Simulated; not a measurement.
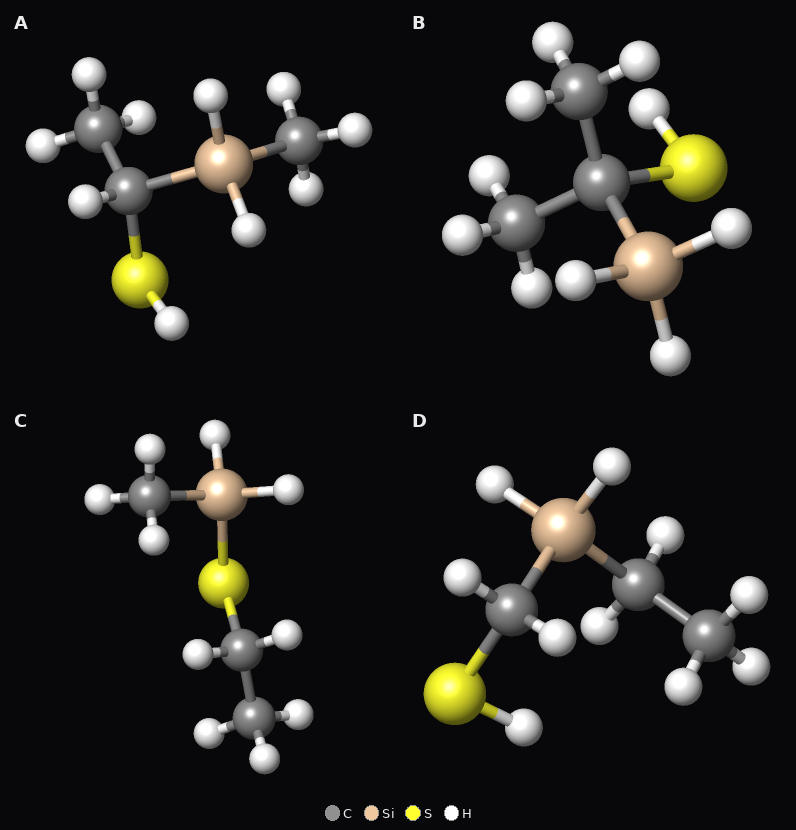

```sh
dft run in.yaml --threads 2 --pin off --events-out ev --progress --plain --max-ram 22528MiB --backend cuda --devices 0, --max-vram 18GiB
```

```yaml
crystal:
  periodic: [false, false, false]
  atoms:
    - {symbol: C, position_ang: [-0.721694, 0.567589, 2.568462]}
    - {symbol: C, position_ang: [-0.085710, 0.150006, 1.258325]}
    - {symbol: S, position_ang: [-1.389579, -0.232398, 0.037163]}
    - {symbol: Si, position_ang: [-0.196803, -1.002397, -1.549783]}
    - {symbol: C, position_ang: [0.946231, 0.272162, -2.297087]}
    - {symbol: H, position_ang: [0.050825, 0.805575, 3.304118]}
    - {symbol: H, position_ang: [-1.345511, -0.231835, 2.972988]}
    - {symbol: H, position_ang: [-1.348984, 1.451556, 2.435689]}
    - {symbol: H, position_ang: [0.544512, 0.950689, 0.866461]}
    - {symbol: H, position_ang: [0.535216, -0.738140, 1.396349]}
    - {symbol: H, position_ang: [0.612109, -2.149093, -1.046928]}
    - {symbol: H, position_ang: [-1.174891, -1.492311, -2.555468]}
    - {symbol: H, position_ang: [1.514144, -0.166319, -3.122326]}
    - {symbol: H, position_ang: [0.377361, 1.121790, -2.680089]}
    - {symbol: H, position_ang: [1.660873, 0.642325, -1.558476]}
basis:
  gaussian: {orbitals: def2-TZVPP}
hamiltonian: {xc: r2scan, dispersion: d4}
output: {forces: true, orbitals: {seedname: orbitals}}
```

**Which panel shows the molecule in this file?**

C. The file holds C3H10SSi, `CCS[SiH2]C`.

Run times: 4 timed runs behind this (inputs of 15 atoms) needed 2.8 to 15 s of wall time each, on 2 threads of AMD EPYC 7R13, plus one NVIDIA H100 GPU for 3 of the runs. The hosts and some GPUs were shared, and the program was a development build.
